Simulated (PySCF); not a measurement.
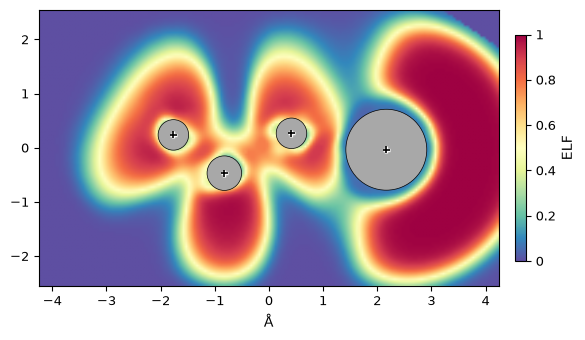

The ELF on a plane through atoms (crosses mark nuclei in the plane; grey discs cover the cores).

The calculation used PySCF, Gaussian-basis quantum chemistry of an isolated molecule with PySCF, energy and nuclear gradient, functional PBE0.

Candidates:
A. C$_{2}$HBF (SMILES F[B-]1=C=C1) (charge −1)
B. BOSn (SMILES [O][B]=[Sn]) (doublet)
C. AlNO$_{2}$ (SMILES O=N[O][Al])

Which system is this?

Candidate C: AlNO$_{2}$ on the molecular plane, which holds Al, N and O. N–O (1.18 Å): the ELF peaks at about 0.85 between the atoms; a short, multiple covalent bond. Al–O (1.78 Å): the ELF peaks at about 0.85 in the valence shell of O, 0.6 Å from its nucleus, and is about 0.40 at the midpoint.

Time and hardware: 3 timed runs behind this (inputs of 3 to 5 atoms) took 23 to 97 s of wall time each, on 2 threads of Intel Xeon at 2.5 GHz (Skylake/Cascade Lake). The hosts were shared, so the times are rough.
